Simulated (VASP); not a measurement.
# Geometry relaxation, with input and output: Ge6H (part 1 of 6)

The run: geometry relaxation of Ge6H (slab, 56 atoms in the cell). Method and program: Kohn-Sham DFT of a periodic cell, PBE, VASP PAW PBE potentials, recommended (VASP 6.6.1).

The run did not end well.

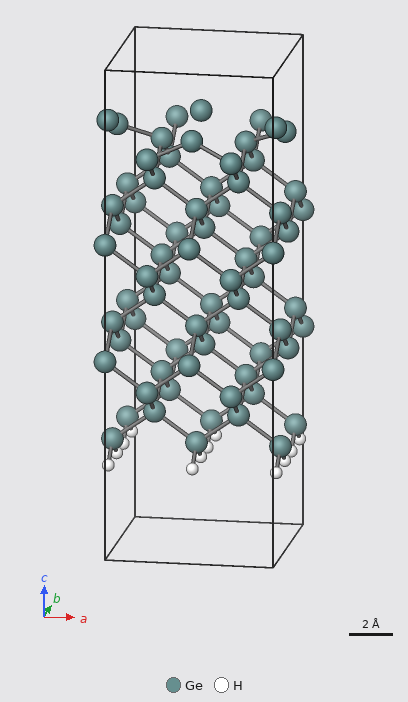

*The structure as given in the input (ball-and-stick view of the cell of the calculation, with the vacuum cut short, seen slightly off an axis).*

### Outcome

| quantity | value |
| --- | --- |
| outcome | stopped at the time limit |
| hardware | 8 threads of Intel Xeon (Sapphire Rapids), 256 GiB of memory available, shared host |
| wall time | 3.4 h |

The run was cut off by its time limit, so the output is incomplete.

### INCAR
```
PREC = Accurate ; ENCUT = 520
EDIFF = 1E-6 ; ISMEAR = 0
SIGMA = 0.03 ; LREAL = False
LASPH = True ; NELM = 60
ALGO = Fast ; ISIF = 2
LWAVE = False ; LCHARG = False
LDIPOL = True ; IDIPOL = 3
DIPOL = 0.5 0.5 0.474 ; GGA = PE
IBRION = 2 ; NSW = 40
EDIFFG = -0.01
```

### KPOINTS
```
regular mesh
0
Gamma
  4 4 1
```

### POSCAR
```
Ge6H
1.0
    8.0016203400      0.0000000000      0.0000000000
    0.0000000000      8.0016203400      0.0000000000
    0.0000000000      0.0000000000     33.7695000000
Ge H
48 8
Direct
    0.0000000000      0.0937816400      0.7482935800
    0.0000000000      0.4062183600      0.7234190600
    0.5000000000      0.0937816400      0.7234190600
    0.5000000000      0.4062183600      0.7482935800
    0.2500000000      0.0000000000      0.6998919100
    0.2500000000      0.5000000000      0.6998919100
    0.7500000000      0.0000000000      0.6998919100
    0.7500000000      0.5000000000      0.6998919100
    0.2500000000      0.2500000000      0.6580050000
    0.2500000000      0.7500000000      0.6580050000
    0.7500000000      0.2500000000      0.6580050000
    0.7500000000      0.7500000000      0.6580050000
    0.0000000000      0.2500000000      0.6161180900
    0.0000000000      0.7500000000      0.6161180900
    0.5000000000      0.2500000000      0.6161180900
    0.5000000000      0.7500000000      0.6161180900
    0.0000000000      0.0000000000      0.5742311800
    0.0000000000      0.5000000000      0.5742311800
    0.5000000000      0.0000000000      0.5742311800
    0.5000000000      0.5000000000      0.5742311800
    0.2500000000      0.0000000000      0.5323442800
    0.2500000000      0.5000000000      0.5323442800
    0.7500000000      0.0000000000      0.5323442800
    0.7500000000      0.5000000000      0.5323442800
    0.2500000000      0.2500000000      0.4904573700
    0.2500000000      0.7500000000      0.4904573700
    0.7500000000      0.2500000000      0.4904573700
    0.7500000000      0.7500000000      0.4904573700
    0.0000000000      0.2500000000      0.4485704600
    0.0000000000      0.7500000000      0.4485704600
    0.5000000000      0.2500000000      0.4485704600
    0.5000000000      0.7500000000      0.4485704600
    0.0000000000      0.0000000000      0.4066835500
    0.0000000000      0.5000000000      0.4066835500
    0.5000000000      0.0000000000      0.4066835500
    0.5000000000      0.5000000000      0.4066835500
    0.2500000000      0.0000000000      0.3647966400
    0.2500000000      0.5000000000      0.3647966400
    0.7500000000      0.0000000000      0.3647966400
    0.7500000000      0.5000000000      0.3647966400
    0.2500000000      0.2500000000      0.3229097300
    0.2500000000      0.7500000000      0.3229097300
    0.7500000000      0.2500000000      0.3229097300
    0.7500000000      0.7500000000      0.3229097300
    0.0000000000      0.2500000000      0.2810228200
    0.0000000000      0.7500000000      0.2810228200
    0.5000000000      0.2500000000      0.2810228200
    0.5000000000      0.7500000000      0.2810228200
    0.0000000000      0.3907839900      0.2517064200
    0.0000000000      0.1092160100      0.2517064200
    0.0000000000      0.8907839900      0.2517064200
    0.0000000000      0.6092160100      0.2517064200
    0.5000000000      0.3907839900      0.2517064200
    0.5000000000      0.1092160100      0.2517064200
    0.5000000000      0.8907839900      0.2517064200
    0.5000000000      0.6092160100      0.2517064200
```

Launched with:
```bash
cat potpaw_PBE.64/Ge_d/POTCAR potpaw_PBE.64/H/POTCAR > POTCAR
mpirun -np 8 vasp_std > vasp.out
```

### OSZICAR
```
N       E                     dE             d eps       ncg     rms          rms(c)
DAV:   1     0.104042621887E+05    0.10404E+05   -0.30174E+05  8160   0.357E+03
DAV:   2     0.215353692325E+04   -0.82507E+04   -0.80190E+04  8736   0.888E+02
DAV:   3     0.416092531924E+02   -0.21119E+04   -0.20037E+04  9272   0.269E+02
DAV:   4    -0.225279126878E+03   -0.26689E+03   -0.26043E+03  8800   0.106E+02
DAV:   5    -0.240556801539E+03   -0.15278E+02   -0.15123E+02  8408   0.281E+01    0.189E+01
RMM:   6    -0.237646021609E+03    0.29108E+01   -0.65010E+00  8483   0.652E+00    0.106E+01
RMM:   7    -0.238483450107E+03   -0.83743E+00   -0.65379E+00 10539   0.507E+00    0.386E+00
RMM:   8    -0.236498284765E+03    0.19852E+01   -0.14818E+00  9844   0.242E+00    0.171E+00
RMM:   9    -0.236372861344E+03    0.12542E+00   -0.24802E-01 10464   0.110E+00    0.105E+00
RMM:  10    -0.236367964547E+03    0.48968E-02   -0.13423E-01 10372   0.579E-01    0.402E-01
RMM:  11    -0.236367747789E+03    0.21676E-03   -0.35880E-02  9677   0.303E-01    0.215E-01
RMM:  12    -0.236367963359E+03   -0.21557E-03   -0.93857E-03 10217   0.158E-01    0.779E-02
RMM:  13    -0.236368765492E+03   -0.80213E-03   -0.33372E-03  9649   0.852E-02    0.452E-02
RMM:  14    -0.236370086165E+03   -0.13207E-02   -0.12903E-03 10085   0.472E-02    0.294E-02
RMM:  15    -0.236371436864E+03   -0.13507E-02   -0.44760E-04  9720   0.277E-02    0.155E-02
RMM:  16    -0.236372514977E+03   -0.10781E-02   -0.15872E-04  8985   0.162E-02    0.105E-02
RMM:  17    -0.236373043691E+03   -0.52871E-03   -0.58001E-05  7250   0.905E-03    0.527E-03
RMM:  18    -0.236373351974E+03   -0.30828E-03   -0.27822E-05  6297   0.551E-03    0.371E-03
RMM:  19    -0.236373464985E+03   -0.11301E-03   -0.89250E-06  5983   0.373E-03    0.260E-03
RMM:  20    -0.236373521564E+03   -0.56578E-04   -0.36024E-06  5367   0.255E-03    0.222E-03
RMM:  21    -0.236373557417E+03   -0.35853E-04   -0.16900E-06  5145   0.209E-03    0.139E-03
RMM:  22    -0.236373594767E+03   -0.37351E-04   -0.23681E-06  5169   0.172E-03    0.640E-04
RMM:  23    -0.236373607803E+03   -0.13036E-04   -0.92700E-07  4546   0.132E-03    0.287E-04
RMM:  24    -0.236373611139E+03   -0.33357E-05   -0.45539E-07  4430   0.116E-03    0.132E-04
RMM:  25    -0.236373612059E+03   -0.91968E-06   -0.16399E-07  4197   0.992E-04
   1 F= -.23637361E+03 E0= -.23637233E+03  d E =-.236374E+03
       N       E                     dE             d eps       ncg     rms          rms(c)
DAV:   1    -0.236452527888E+03   -0.78917E-01   -0.25564E+02  7936   0.265E+01    0.162E+00
RMM:   2    -0.236923858544E+03   -0.47133E+00   -0.51867E+00  8295   0.647E+00    0.782E-01
RMM:   3    -0.237102823612E+03   -0.17897E+00   -0.15809E+00 10410   0.252E+00    0.505E-01
RMM:   4    -0.237101299302E+03    0.15243E-02   -0.18087E-01 10663   0.880E-01    0.386E-01
RMM:   5    -0.237099981625E+03    0.13177E-02   -0.23266E-02 10588   0.334E-01    0.229E-01
RMM:   6    -0.237100205928E+03   -0.22430E-03   -0.55415E-03  9711   0.171E-01    0.565E-02
RMM:   7    -0.237100299209E+03   -0.93281E-04   -0.12982E-03 10892   0.787E-02    0.201E-02
RMM:   8    -0.237100366962E+03   -0.67754E-04   -0.23473E-04 10469   0.333E-02    0.156E-02
RMM:   9    -0.237100446468E+03   -0.79505E-04   -0.52446E-05  8766   0.162E-02    0.729E-03
RMM:  10    -0.237100480433E+03   -0.33966E-04   -0.15181E-05  7401   0.891E-03    0.308E-03
RMM:  11    -0.237100541048E+03   -0.60615E-04   -0.88475E-06  6000   0.493E-03    0.156E-03
RMM:  12    -0.237100570357E+03   -0.29309E-04   -0.42756E-06  5303   0.333E-03    0.130E-03
RMM:  13    -0.237100598731E+03   -0.28373E-04   -0.35677E-06  5375   0.268E-03    0.501E-04
RMM:  14    -0.237100612022E+03   -0.13291E-04   -0.18674E-06  5166   0.202E-03    0.452E-04
RMM:  15    -0.237100616662E+03   -0.46402E-05   -0.77922E-07  4557   0.157E-03    0.223E-04
RMM:  16    -0.237100617869E+03   -0.12066E-05   -0.26217E-07  4250   0.120E-03    0.170E-04
RMM:  17    -0.237100618663E+03   -0.79411E-06   -0.16366E-07  4182   0.110E-03
```

### Parts of OUTCAR
```
PREC = Accurate
   ENCUT = 520
   EDIFF = 1E-6
   ISMEAR = 0
   LREAL = False
   LASPH = True
   NELM = 60
   ISIF = 2
   GGA = PE
   IBRION = 2
   NSW = 40
   EDIFFG = -0.01

 ion  position               nearest neighbor table
   1  0.000  0.094  0.748-   2 2.64   5 2.69   7 2.69
   2  0.000  0.406  0.723-   6 2.28   8 2.28   1 2.64
   3  0.500  0.094  0.723-   5 2.28   7 2.28   4 2.64
   4  0.500  0.406  0.748-   3 2.64   6 2.69   8 2.69
   5  0.250  0.000  0.700-   3 2.28   9 2.45  10 2.45   1 2.69
   6  0.250  0.500  0.700-   2 2.28   9 2.45  10 2.45   4 2.69
   7  0.750  0.000  0.700-   3 2.28  11 2.45  12 2.45   1 2.69
   8  0.750  0.500  0.700-   2 2.28  11 2.45  12 2.45   4 2.69
   9  0.250  0.250  0.658-   5 2.45   6 2.45  13 2.45  15 2.45
  10  0.250  0.750  0.658-   5 2.45   6 2.45  14 2.45  16 2.45
  11  0.750  0.250  0.658-   7 2.45   8 2.45  13 2.45  15 2.45
  12  0.750  0.750  0.658-   7 2.45   8 2.45  14 2.45  16 2.45
  13  0.000  0.250  0.616-   9 2.45  11 2.45  17 2.45  18 2.45
  14  0.000  0.750  0.616-  10 2.45  12 2.45  17 2.45  18 2.45
  15  0.500  0.250  0.616-   9 2.45  11 2.45  19 2.45  20 2.45
  16  0.500  0.750  0.616-  10 2.45  12 2.45  19 2.45  20 2.45
  17  0.000  0.000  0.574-  21 2.45  23 2.45  13 2.45  14 2.45
  18  0.000  0.500  0.574-  22 2.45  24 2.45  13 2.45  14 2.45
  19  0.500  0.000  0.574-  21 2.45  23 2.45  15 2.45  16 2.45
  20  0.500  0.500  0.574-  22 2.45  24 2.45  15 2.45  16 2.45
  21  0.250  0.000  0.532-  17 2.45  19 2.45  25 2.45  26 2.45
  22  0.250  0.500  0.532-  18 2.45  20 2.45  25 2.45  26 2.45
  23  0.750  0.000  0.532-  17 2.45  19 2.45  27 2.45  28 2.45
  24  0.750  0.500  0.532-  18 2.45  20 2.45  27 2.45  28 2.45
  25  0.250  0.250  0.490-  21 2.45  22 2.45  29 2.45  31 2.45
  26  0.250  0.750  0.490-  21 2.45  22 2.45  30 2.45  32 2.45
  27  0.750  0.250  0.490-  23 2.45  24 2.45  29 2.45  31 2.45
  28  0.750  0.750  0.490-  23 2.45  24 2.45  30 2.45  32 2.45
  29  0.000  0.250  0.449-  25 2.45  27 2.45  33 2.45  34 2.45
  30  0.000  0.750  0.449-  26 2.45  28 2.45  33 2.45  34 2.45
  31  0.500  0.250  0.449-  25 2.45  27 2.45  35 2.45  36 2.45
  32  0.500  0.750  0.449-  26 2.45  28 2.45  35 2.45  36 2.45
  33  0.000  0.000  0.407-  37 2.45  39 2.45  29 2.45  30 2.45
  34  0.000  0.500  0.407-  38 2.45  40 2.45  29 2.45  30 2.45
  35  0.500  0.000  0.407-  37 2.45  39 2.45  31 2.45  32 2.45
  36  0.500  0.500  0.407-  38 2.45  40 2.45  31 2.45  32 2.45
  37  0.250  0.000  0.365-  33 2.45  35 2.45  41 2.45  42 2.45
  38  0.250  0.500  0.365-  34 2.45  36 2.45  41 2.45  42 2.45
  39  0.750  0.000  0.365-  33 2.45  35 2.45  43 2.45  44 2.45
  40  0.750  0.500  0.365-  34 2.45  36 2.45  43 2.45  44 2.45
  41  0.250  0.250  0.323-  37 2.45  38 2.45  45 2.45  47 2.45
  42  0.250  0.750  0.323-  37 2.45  38 2.45  46 2.45  48 2.45
  43  0.750  0.250  0.323-  39 2.45  40 2.45  45 2.45  47 2.45
  44  0.750  0.750  0.323-  39 2.45  40 2.45  46 2.45  48 2.45
  45  0.000  0.250  0.281-  49 1.50  50 1.50  41 2.45  43 2.45
  46  0.000  0.750  0.281-  51 1.50  52 1.50  42 2.45  44 2.45
  47  0.500  0.250  0.281-  53 1.50  54 1.50  41 2.45  43 2.45
  48  0.500  0.750  0.281-  55 1.50  56 1.50  42 2.45  44 2.45
  49  0.000  0.391  0.252-  45 1.50
  50  0.000  0.109  0.252-  45 1.50
  51  0.000  0.891  0.252-  46 1.50
  52  0.000  0.609  0.252-  46 1.50
  53  0.500  0.391  0.252-  47 1.50
  54  0.500  0.109  0.252-  47 1.50
  55  0.500  0.891  0.252-  48 1.50
  56  0.500  0.609  0.252-  48 1.50

  LATTYP: Found a simple tetragonal cell.
 ALAT       =     8.0016203400
 C/A-ratio  =     4.2203327033

  Lattice vectors:

 A1 = (   8.0016203400,   0.0000000000,   0.0000000000)
 A2 = (   0.0000000000,   8.0016203400,   0.0000000000)
 A3 = (   0.0000000000,   0.0000000000,  33.7695000000)

Analysis of symmetry for initial positions (statically):
=====================================================================
 Subroutine PRICEL returns:
 Original cell was already a primitive cell.

 Routine SETGRP: Setting up the symmetry group for a
 simple tetragonal supercell.

 Subroutine GETGRP returns: Found  4 space group operations
 (whereof  2 operations were pure point group operations)
 out of a pool of 16 trial point group operations.

The static configuration has the point symmetry C_1h.
 The point group associated with its full space group is C_2v.

Analysis of symmetry for dynamics (positions and initial velocities):
=====================================================================
 Subroutine PRICEL returns:
 Original cell was already a primitive cell.

 Routine SETGRP: Setting up the symmetry group for a
 simple tetragonal supercell.

 Subroutine GETGRP returns: Found  4 space group operations
 (whereof  2 operations were pure point group operations)
 out of a pool of 16 trial point group operations.

The dynamic configuration has the point symmetry C_1h.
 The point group associated with its full space group is C_2v.

 Subroutine INISYM returns: Found  4 space group operations
 (whereof  2 operations are pure point group operations),
 and found     1 'primitive' translations

----------------------------------------------------------------------------------------

                                     Primitive cell

  volume of cell :    2162.1236

  direct lattice vectors                    reciprocal lattice vectors
     8.001620340  0.000000000  0.000000000     0.124974687  0.000000000  0.000000000
     0.000000000  8.001620340  0.000000000     0.000000000  0.124974687  0.000000000
     0.000000000  0.000000000 33.769500000     0.000000000  0.000000000  0.029612520

  length of vectors
     8.001620340  8.001620340 33.769500000     0.124974687  0.124974687  0.029612520

  position of ions in fractional coordinates (direct lattice)
     0.000000000  0.093781640  0.748293580
     0.000000000  0.406218360  0.723419060
     0.500000000  0.093781640  0.723419060
     0.500000000  0.406218360  0.748293580
     0.250000000  0.000000000  0.699891910
     0.250000000  0.500000000  0.699891910
     0.750000000  0.000000000  0.699891910
     0.750000000  0.500000000  0.699891910
     0.250000000  0.250000000  0.658005000
     0.250000000  0.750000000  0.658005000
     0.750000000  0.250000000  0.658005000
     0.750000000  0.750000000  0.658005000
     0.000000000  0.250000000  0.616118090
     0.000000000  0.750000000  0.616118090
     0.500000000  0.250000000  0.616118090
     0.500000000  0.750000000  0.616118090
     0.000000000  0.000000000  0.574231180
     0.000000000  0.500000000  0.574231180
     0.500000000  0.000000000  0.574231180
     0.500000000  0.500000000  0.574231180
     0.250000000  0.000000000  0.532344280
     0.250000000  0.500000000  0.532344280
     0.750000000  0.000000000  0.532344280
     0.750000000  0.500000000  0.532344280
     0.250000000  0.250000000  0.490457370
     0.250000000  0.750000000  0.490457370
     0.750000000  0.250000000  0.490457370
     0.750000000  0.750000000  0.490457370
     0.000000000  0.250000000  0.448570460
     0.000000000  0.750000000  0.448570460
     0.500000000  0.250000000  0.448570460
     0.500000000  0.750000000  0.448570460
     0.000000000  0.000000000  0.406683550
     0.000000000  0.500000000  0.406683550
     0.500000000  0.000000000  0.406683550
     0.500000000  0.500000000  0.406683550
     0.250000000  0.000000000  0.364796640
     0.250000000  0.500000000  0.364796640
     0.750000000  0.000000000  0.364796640
     0.750000000  0.500000000  0.364796640
     0.250000000  0.250000000  0.322909730
     0.250000000  0.750000000  0.322909730
     0.750000000  0.250000000  0.322909730
     0.750000000  0.750000000  0.322909730
     0.000000000  0.250000000  0.281022820
     0.000000000  0.750000000  0.281022820
     0.500000000  0.250000000  0.281022820
     0.500000000  0.750000000  0.281022820
     0.000000000  0.390783990  0.251706420
     0.000000000  0.109216010  0.251706420
     0.000000000  0.890783990  0.251706420
     0.000000000  0.609216010  0.251706420
     0.500000000  0.390783990  0.251706420
     0.500000000  0.109216010  0.251706420
     0.500000000  0.890783990  0.251706420
     0.500000000  0.609216010  0.251706420

  ion indices of the primitive-cell ions
   primitive index   ion index
                 1           1
                 2           2
                 3           3
                 4           4
                 5           5
                 6           6
                 7           7
                 8           8
                 9           9
                10          10
                11          11
                12          12
                13          13
                14          14
                15          15
                16          16
                17          17
                18          18
                19          19
                20          20
                21          21
                22          22
                23          23
                24          24
                25          25
                26          26
                27          27
                28          28
                29          29
                30          30
                31          31
                32          32
                33          33
                34          34
                35          35
                36          36
                37          37
                38          38
                39          39
                40          40
                41          41
                42          42
                43          43
                44          44
                45          45
                46          46
                47          47
                48          48
                49          49
                50          50
                51          51
                52          52
                53          53
                54          54
                55          55
                56          56

----------------------------------------------------------------------------------------

 KPOINTS: regular mesh

Automatic generation of k-mesh.
 Grid dimensions read from file:
 generate k-points for:    4    4    1

 Generating k-lattice:

  Cartesian coordinates                     Fractional coordinates (reciprocal lattice)
     0.031243672  0.000000000  0.000000000     0.250000000  0.000000000  0.000000000
     0.000000000  0.031243672  0.000000000     0.000000000  0.250000000  0.000000000
     0.000000000  0.000000000  0.029612520     0.000000000  0.000000000  1.000000000

  Length of vectors
     0.031243672  0.031243672  0.029612520

  Shift w.r.t. Gamma in fractional coordinates (k-lattice)
     0.000000000  0.000000000  0.000000000

 Subroutine IBZKPT returns following result:
 ===========================================

 Found      9 irreducible k-points:

 Following reciprocal coordinates:
            Coordinates               Weight
  0.000000  0.000000  0.000000      1.000000
  0.250000  0.000000  0.000000      2.000000
  0.000000  0.250000  0.000000      2.000000
  0.500000  0.000000  0.000000      1.000000
  0.000000  0.500000  0.000000      1.000000
  0.250000  0.250000  0.000000      4.000000
  0.500000  0.250000  0.000000      2.000000
 -0.250000  0.500000  0.000000      2.000000
  0.500000  0.500000  0.000000      1.000000
```
